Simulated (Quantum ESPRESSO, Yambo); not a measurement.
A series of runs on HfS2 (1T monolayer).

The cell holds 3 atoms: 1 Hf and 2 S. Cell: a = 3.654 Å, b = 3.654 Å, c = 16.000 Å, α = 90.0°, β = 90.0°, γ = 120.0°. Vacuum lies along c.

```xyz
3
Lattice="3.6538 0.0000 0.0000 -1.8269 3.1643 0.0000 0.0000 0.0000 16.0000" Properties=species:S:1:pos:R:3
Hf    0.0000    0.0000    8.0000
S     0.0000    2.1095    9.4429
S     1.8269    1.0548    6.5571
```

The structure was relaxed with PBE. The runs that relaxed it are not among those shown. Spin-orbit coupling is left out unless a run names it.

Bethe-Salpeter runs on one mesh (6×6×1) under biaxial strain per length, each on levels shifted by its own G0W0 run. Program: Yambo 5.3.0.

```
 run  strain (%)  binding (eV)  lowest exciton (eV)
-2 %          -2         1.033                2.875
+0 %           0         1.050                2.959
+1 %           1         1.062                2.985
+2 %           2         1.073                3.009
+4 %           4         1.136                2.990
```

Question: Fit the last column against the strain by a parabola and predict the withheld run, -1 % (strain = -1). How good is the prediction?

A parabola y = a + b x + c x² by least squares on 5 rows; the slopes between neighbouring rows, +0.0417, +0.0264, +0.0241 and -0.0097 eV per %, show how far the series bends.

lowest exciton: 2.962 +0.0320 x −0.0062 x² eV, with an r.m.s. residual of 0.004 eV. It predicts 2.924 eV; the run gave 2.925 eV, a miss of +0.001 eV, 1 % of the range of the series. The prediction is good.

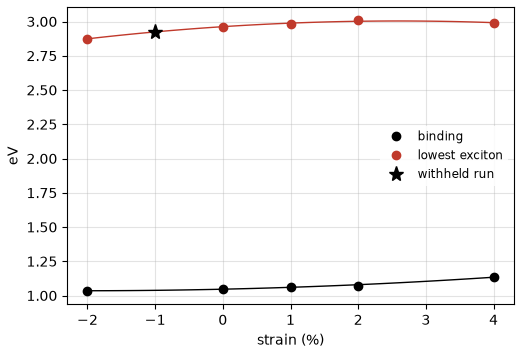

The fit and the withheld run.

At zero strain the line moves by +32 meV per % and the binding by +11, so the direct gap moves by their sum, +43. One mesh does not settle the size of the binding.

Limits: not at the basis limit; no spin-orbit coupling.

Wall times in the study that this comes from, which may hold more runs than are used here (PBE, HfS2, 3 atoms, cutoff 50 Ry), on shared hosts:

| program | run | k-mesh | bands | hardware | runs | wall time |
| --- | --- | --- | --- | --- | --- | --- |
| Quantum ESPRESSO's pw.x | SCF | 9×9×1 | – | 8 MPI ranks of AMD EPYC 7R43 (Zen 3) | 4 | 10 to 14 s each |
| Quantum ESPRESSO's pw.x | states at fixed density | 6×6×1 | 98 | 8 MPI ranks of AMD EPYC 7R43 (Zen 3) | 6 | 9.1 to 11 s each |
| Quantum ESPRESSO's pw.x | SCF | 12×12×1 | – | 8 MPI ranks of AMD EPYC 7R43 (Zen 3) | 2 | 17 to 21 s each |

Each time is that of one step. Some steps read the files of earlier runs, which need not all be listed here.

[Paths, hosts, dates, memory and timing lines, banners, echoed tables and standing remarks are left out of the program output.]

[Logs are printed without paths, hosts, clocks, repeated set-up lines and the standing remarks that a program may print on its own settings, such as how far it seeks lower states.]

[Runs of the session that timed out or met a known fault of the program may be left out.]

[Hosts, paths, dates, database ids (printed as entryN), source tags and the programs' standing remarks are cut or masked in the printed files.]

[This study's Quantum ESPRESSO runs used version 7.5.]
